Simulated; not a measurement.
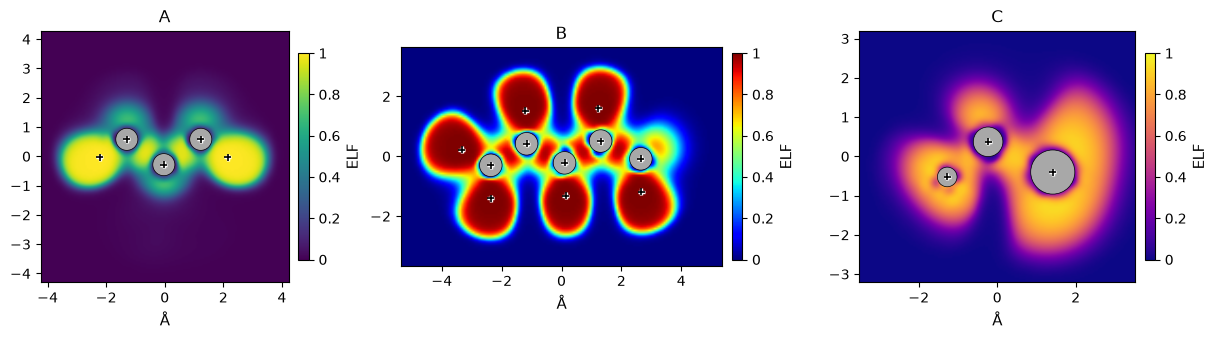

The ELF of 3 systems, each on a plane through atoms (crosses mark nuclei in the plane; grey discs cover the cores).

All numbers below come from isolated molecule in a Gaussian basis; Kohn-Sham density functional theory, functional PBE0.

System 1: C₄H₁₀Te, the plane of atoms C2, C4 and H13. Geometry: PBE-D3(BJ)/def2-SVP; core potentials replace the inner electrons of Te.

```yaml
atoms:
  - { symbol: C, position_ang: [-0.4476, -0.0798, -0.8170] }
  - { symbol: C, position_ang: [1.0624, -0.3210, -0.8421] }
  - { symbol: C, position_ang: [1.8198, 0.8539, -0.2155] }
  - { symbol: C, position_ang: [1.4279, -1.6396, -0.1590] }
  - { symbol: Te, position_ang: [1.7553, -0.3887, -2.9780] }
  - { symbol: H, position_ang: [-0.7230, 0.8639, -1.3268] }
  - { symbol: H, position_ang: [-0.7923, -0.0138, 0.2404] }
  - { symbol: H, position_ang: [-1.0060, -0.9068, -1.2988] }
  - { symbol: H, position_ang: [2.9181, 0.7038, -0.2461] }
  - { symbol: H, position_ang: [1.5816, 1.8151, -0.7146] }
  - { symbol: H, position_ang: [1.5261, 0.9513, 0.8531] }
  - { symbol: H, position_ang: [2.5181, -1.8316, -0.1896] }
  - { symbol: H, position_ang: [0.9134, -2.5030, -0.6257] }
  - { symbol: H, position_ang: [1.1147, -1.6000, 0.9094] }
  - { symbol: H, position_ang: [0.7766, -1.7118, -3.3316] }
```

System 2: CHFSSn, the plane of atoms F2, C1 and S3. Geometry: B3LYP-D3(BJ)/def2-SVP; core potentials replace the inner electrons of Sn.

```xyz
5

C     0.1818   -0.6760    0.2688
F     0.5710   -0.1557    1.4790
S     0.1629    0.5313   -1.0913
Sn    1.8221   -1.2683   -1.1472
H    -0.7600   -1.2284    0.3891
```

System 3: C₅H₈ (charge +1, doublet), the plane of atoms H6, C1 and H7. Geometry: BLYP-D3(BJ)/def2-SVP.

```xyz
13

C     0.9243   -1.7041    2.3446
C    -0.0296   -1.3812    1.3791
C     0.3257   -0.9100    0.0890
C    -0.6392   -0.5851   -0.8837
C    -0.3427   -0.0938   -2.2357
H     0.6260   -2.0682    3.3395
H     2.0019   -1.6033    2.1368
H    -1.0988   -1.4949    1.6238
H     1.3937   -0.7939   -0.1618
H    -1.7024   -0.7100   -0.6080
H    -0.8279   -0.7626   -2.9895
H    -0.8706    0.8779   -2.4032
H     0.7338    0.0132   -2.4575
```

Which map belongs to which system?

Answer. Panel A is system 1, C₄H₁₀Te: the plane holds C and H. C–C (1.53 Å): the ELF peaks at about 0.95 between the atoms, as expected for a covalent bond. Panel B is system 3, C₅H₈: the plane holds C and H. C–C (1.40 Å): the ELF peaks at about 0.95 between the atoms (a covalent bond). Panel C is system 2, CHFSSn: the plane holds C, F and S. C–F (1.37 Å): the ELF peaks at about 0.85 between the atoms, as expected for a shared but strongly polarised pair.

Cost: 3 timed runs behind this (inputs of 5 to 15 atoms) needed 13 to 16 s of wall time each, on 1 to 2 threads of Arm Neoverse N1 or Arm Neoverse V1. Launch command of the longest: `dft run input.yaml --threads 2 --pin off --max-ram 4350MiB --events-out events.jsonl --progress --plain --runs-dir runs`. The hosts were shared with other jobs. The program was a development build.
